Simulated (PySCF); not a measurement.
# C3HNO (SMILES N#CC=C=O): levels of theory compared

Aim: a comparison of 6 runs (CAM-B3LYP/def2-SVPD, M06-2X/def2-SVPD, PBE/def2-SVPD, PBE0/def2-SVPD, SVWN5/def2-SVPD, CCSD(T)/def2-SVPD) of C3HNO. The job is set up through a Python script.

The calculation is run with PySCF 2.14.0.

2 further runs of the same task are left out: 2 set aside as unsound or not needed.

**1. The structure to begin with**

C3HNO: 6 atoms, total charge 0, spin state singlet. As SMILES, `N#CC=C=O`. The C2–C3 distance was set to 1.827 Å, away from the relaxed value.

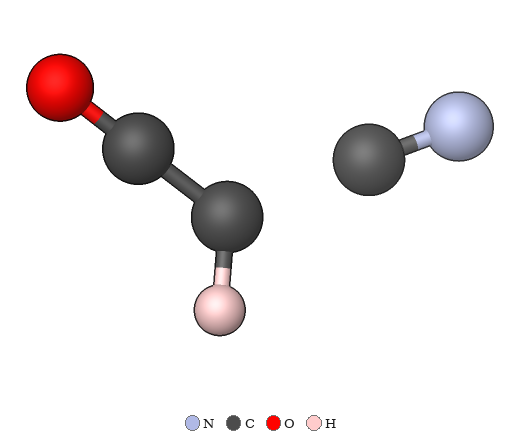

The structure, seen from a chosen angle (nitrogen light blue, carbon dark grey, oxygen red, hydrogen pink).

**2. A single-point energy at CAM-B3LYP/def2-SVPD (run 1)**

Input file run.py:

```python
from pyscf import gto, dft

mol = gto.M(
    atom='''
N      0.609588    -4.919507     1.570190
C      0.554502    -2.814749     1.069791
C      0.532147     0.558830     0.336012
C     -1.079978     1.524574    -1.257008
O     -2.510426     2.368791    -2.669900
H      1.904504     1.724980     1.289568
''',
    unit='bohr',
    charge=0,
    basis='def2-svpd',
    verbose=3,
    max_memory=1860,
)

mf = dft.RKS(mol, xc='cam-b3lyp')
mf.grids.level = 5
mf.conv_tol = 1e-10
mf.kernel()
if not mf.converged:
    mf = mf.newton().run(mf.mo_coeff, mf.mo_occ)

energy = mf.e_tot
print(f'total energy: {energy:.8f} hartree')
```

Command:

```bash
OMP_NUM_THREADS=1 python run.py
```

Standard output:

```text
converged SCF energy = -244.492534232997
total energy: -244.49253423 hartree
```

Run time: 29 s. Hardware: 1 thread of Arm Neoverse V2, shared host; peak memory 0.58 GiB.

**3. A single-point energy at M06-2X/def2-SVPD (run 2)**

Input file input.py:

```python
from pyscf import gto, dft

mol = gto.M(
    atom=[
    ('N', (0.322580, -2.603291, 0.830909)),
    ('C', (0.293430, -1.489501, 0.566109)),
    ('C', (0.281600, 0.295720, 0.177810)),
    ('C', (-0.571500, 0.806770, -0.665180)),
    ('O', (-1.328460, 1.253510, -1.412850)),
    ('H', (1.007820, 0.912820, 0.682410)),
],
    spin=0,
    max_memory=1860,
    basis='def2-svpd',
    charge=0,
    verbose=3,
)

mf = dft.RKS(mol)
mf.xc = 'm06-2x'
mf.grids.level = 5
mf.conv_tol = 1e-10
mf.kernel()
if not mf.converged:
    mf = mf.newton().run(mf.mo_coeff, mf.mo_occ)

energy = mf.e_tot
print('E(%s) = %.9f' % ('M06-2X', energy))
```

Command:

```bash
OMP_NUM_THREADS=1 python input.py
```

Standard output:

```text
converged SCF energy = -244.5054850338
E(M06-2X) = -244.505485034
```

It took 45 s on 1 thread of Arm Neoverse V2, shared host; peak memory 0.64 GiB.

Run 3 isn't shown in full; the table further down has it.

**4. A single-point energy at PBE0/def2-SVPD (run 4)**

Input file run.py:

```python
from pyscf import gto, dft

mol = gto.Mole()
mol.atom = '''
N    0.322580  -2.603291   0.830909
C    0.293430  -1.489501   0.566109
C    0.281600   0.295720   0.177810
C   -0.571500   0.806770  -0.665180
O   -1.328460   1.253510  -1.412850
H    1.007820   0.912820   0.682410
'''
mol.verbose = 3
mol.basis = 'def2-svpd'
mol.max_memory = 1860
mol.build()

calc0 = dft.RKS(mol, xc='pbe0')
calc0.grids.level = 5
calc0.conv_tol = 1e-10
calc0.kernel()
if not calc0.converged:
    calc0 = calc0.newton().run(calc0.mo_coeff, calc0.mo_occ)

energy = calc0.e_tot
print('E = %.10f Eh' % energy)
```

Command:

```bash
OMP_NUM_THREADS=1 python run.py
```

Standard output:

```text
converged SCF energy = -244.321298287711
E = -244.3212982877 Eh
```

Run time: 20 s. Hardware: 1 thread of Arm Neoverse V2, shared host; peak memory 0.58 GiB.

Run 5 isn't shown in full; the table further down has it.

**5. A single-point energy at CCSD(T)/def2-SVPD (run 6)**

Input file job.py:

```python
from pyscf import gto, scf, cc

system = gto.M(
    atom=[
    ('N', (0.322580, -2.603291, 0.830909)),
    ('C', (0.293430, -1.489501, 0.566109)),
    ('C', (0.281600, 0.295720, 0.177810)),
    ('C', (-0.571500, 0.806770, -0.665180)),
    ('O', (-1.328460, 1.253510, -1.412850)),
    ('H', (1.007820, 0.912820, 0.682410)),
],
    charge=0,
    spin=0,
    basis='def2-svpd',
    max_memory=1860,
    verbose=4,
)

mf = scf.RHF(system)
mf.conv_tol = 1e-10
mf.kernel()
if not mf.converged:
    mf = mf.newton().run(mf.mo_coeff, mf.mo_occ)

mycc = cc.CCSD(mf, frozen=5)
mycc.kernel()
e_t = mycc.ccsd_t()
e_final = mycc.e_tot + e_t
print('Final energy', e_final)
```

Command:

```bash
OMP_NUM_THREADS=1 python job.py
```

Standard output:

```text
PySCF version 2.14.0

[... 66 lines left out ...]
converged SCF energy = -243.205706535317
[... 12 lines left out ...]
Init t2, MP2 energy = -243.937580146462  E_corr(MP2) -0.73187361114472
[... 13 lines left out ...]
CCSD converged
[... 2 lines left out ...]
Final energy -243.98659360011644
```

It took 88 s on 1 thread of Arm Neoverse V2, shared host; peak memory 0.89 GiB.

**6. Overview of the runs**

| run | level | integration grid | frozen core orbitals | energy (Eh) | dipole moment (D) of the reference | HOMO energy (eV) | LUMO energy (eV) | wall time |
| --- | --- | --- | --- | --- | --- | --- | --- | --- |
| 1 | CAM-B3LYP/def2-SVPD | 5 | – | -244.492534 | 3.58 | -9.71 | -1.95 | 29 s |
| 2 | M06-2X/def2-SVPD | 5 | – | -244.505485 | 3.49 | -9.55 | -2.11 | 45 s |
| 3 | PBE/def2-SVPD | 5 | – | -244.335094 | 3.34 | -7.02 | -4.20 | 20 s |
| 4 | PBE0/def2-SVPD | 5 | – | -244.321298 | 3.48 | -8.34 | -3.16 | 20 s |
| 5 | SVWN5/def2-SVPD | 5 | – | -242.590850 | 3.40 | -7.23 | -4.45 | 13 s |
| 6 | CCSD(T)/def2-SVPD | – | 5 | -243.986594 | 3.82 | -11.39 | 1.07 | 88 s |

**7. What came out**

```
                                          quantity          value
                               run 6: total energy  -243.98659 Eh
       run 6: dipole moment (Hartree–Fock density)         3.82 D
        run 6: HOMO energy (Hartree–Fock orbitals)      -11.39 eV
        run 6: LUMO energy (Hartree–Fock orbitals)        1.07 eV
      run 6: HOMO–LUMO gap (Hartree–Fock orbitals)       12.46 eV
run 6: correlation energy (5 core orbitals frozen)     -780.9 mEh
                             run 6: (T) correction     -35.62 mEh
                              run 6: T1 diagnostic          0.018
```

Over runs 1, 2, 3, 4, 5 the dipole moment (its size) runs from 3.34 D (PBE/def2-SVPD) to 3.58 D (CAM-B3LYP/def2-SVPD). Over runs 1, 2, 3, 4, 5 the HOMO–LUMO gap runs from 2.78 eV (SVWN5/def2-SVPD) to 7.76 eV (CAM-B3LYP/def2-SVPD). Totals of different functionals can't be ranked against each other. All runs together took 3.6 min, the longest 88 s.
